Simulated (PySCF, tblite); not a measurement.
Molecule: C₄H₁₀BFN₂, SMILES NB(N)C1(CF)CC1.

Vertical TDDFT excitations, CAM-B3LYP/def2-SVPD, PySCF, at a GFN2-xTB geometry (a minimum by its frequencies), gas phase.

What does its absorption spectrum look like?

The lowest singlet lies at 6.10 eV (203 nm, f = 0.000); the brightest of the first 8 is S5 at 7.94 eV (156 nm), f = 0.106, mixed, the largest part being HOMO → LUMO+6 (47 %) (S6 lies within 0.06 eV, too close to order). No singlet lies below 3.1 eV (beyond 400 nm), so at this level no vertical transition falls in the visible.


| state | E (eV) | λ (nm) | f | main character |
| --- | --- | --- | --- | --- |
| S1 | 6.10 | 203 | 0.000 | HOMO → LUMO (92 %) |
| S2 | 7.15 | 174 | 0.057 | HOMO → LUMO+2 (34 %) |
| S3 | 7.65 | 162 | 0.005 | HOMO → LUMO+4 (37 %) |
| S4 | 7.78 | 159 | 0.006 | HOMO−1 → LUMO (68 %) |
| S5 | 7.94 | 156 | 0.106 | HOMO → LUMO+6 (47 %) |
| S6 | 7.99 | 155 | 0.026 | HOMO−2 → LUMO (60 %) |
| S7 | 8.22 | 151 | 0.001 | HOMO−1 → LUMO+1 (52 %) |
| S8 | 8.27 | 150 | 0.019 | HOMO → LUMO+3 (38 %) |

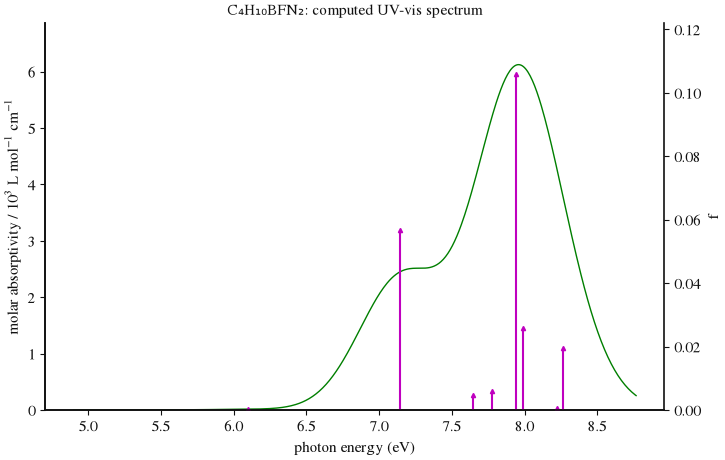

Only the first 8 singlet excitations are included; each is broadened by a Gaussian of 1/e half-width 0.40 eV. Sticks give oscillator strengths (right axis).

Note: the tight-binding geometry is rougher than a DFT one and adds to the error; one conformer of a flexible molecule; core orbitals are frozen in the response.

Wall times with 18 atoms in the input: TDDFT CAM-B3LYP/def2-SVPD in PySCF, 1.7 min, on one thread of Arm Neoverse N1. The hosts were shared with other jobs, which can slow a run.
